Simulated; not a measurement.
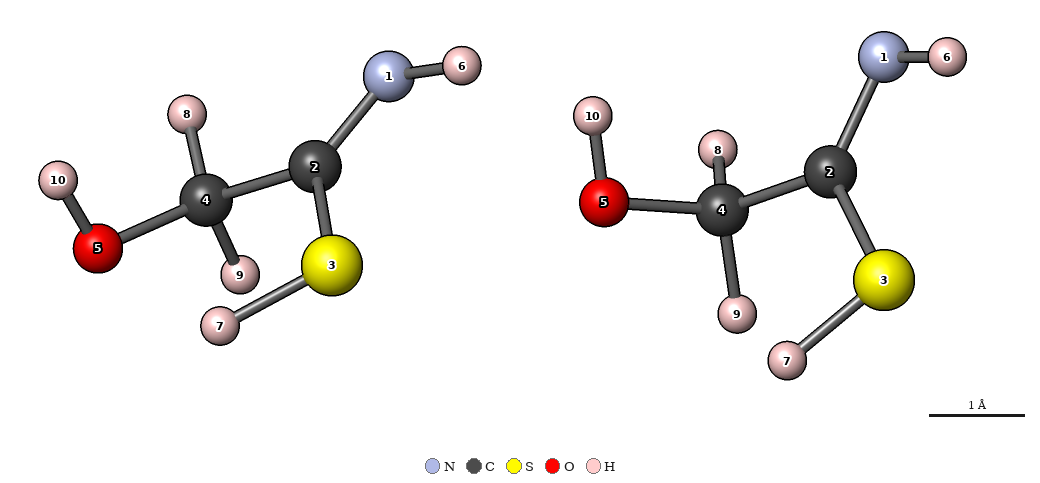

Two geometries of C₂H₅NOS, drawn at one scale. One is the start of a relaxation, the other its converged end. A ball-and-stick model, seen at a tilt.

Level of theory: UKS PBE0-D4/def2-SVP. (collinear spin; force threshold 0.02 eV/Å; at most 50 steps)

Question: Which geometry has the lower energy?

Answer: The left one is the relaxed one. The run was meant to prepare an end point of a later path (hydrogen shift) calculation, from a guessed geometry; whether the relaxed structure still is that end point isn't judged here. The atom that moves furthest after the best rigid fit is H10 (0.74 Å). By element the largest moves are H 0.74 Å, O 0.51 Å, S 0.49 Å, N 0.43 Å, C 0.13 Å. Among the contacts that change: C4–H9 1.171 → 1.102 Å, N1–C2 1.334 → 1.266 Å, N1–H6 0.960 → 1.023 Å, C2–S3 1.718 → 1.778 Å. Bond angles that change, for instance: N1–C2–S3 117.4° → 125.3°, O5–C4–H8 106.8° → 113.4°, N1–C2–C4 125.3° → 119.0°. Among other motions, groups turn about C2–C4 by about 45°. After 13 accepted moves (14 points after the start) the energy has fallen by 67.0 kJ/mol. The largest force component goes from 4.4 to 0.0043 eV/Å. The line search rejected the trial step at point 10 of the run, counted from 0. The run took 32 s on 2 threads of INTEL(R) XEON(R) PLATINUM 8581C CPU @ 2.30GHz (Emerald Rapids), with other jobs on the host, peak memory 0.31 GiB.
